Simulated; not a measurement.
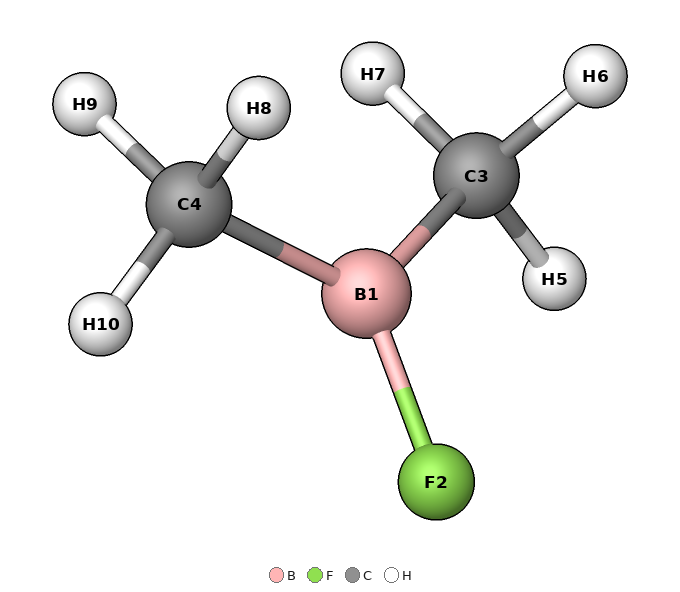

Harmonic vibrations computed with RKS PBE0-D4/def2-TZVP at a stationary point of the same level.

> How many imaginary frequencies does it have?

A first-order saddle point: one imaginary frequency, 70i cm⁻¹.

> List the wavenumbers.

24 modes: 70i, 51, 305, 393, 405, 674, 721, 823, 901, 965, 1176, 1290, 1349, 1350, 1436, 1450, 1457, 1472, 3033, 3036, 3104, 3107, 3144, 3146 cm⁻¹.

Run time: the PBE0-D4/def2-TZVP vibrational analysis behind this took 36 s of wall time on one NVIDIA H100 GPU, with 4 threads of AMD EPYC 7R13. Shared host and GPU; development build.
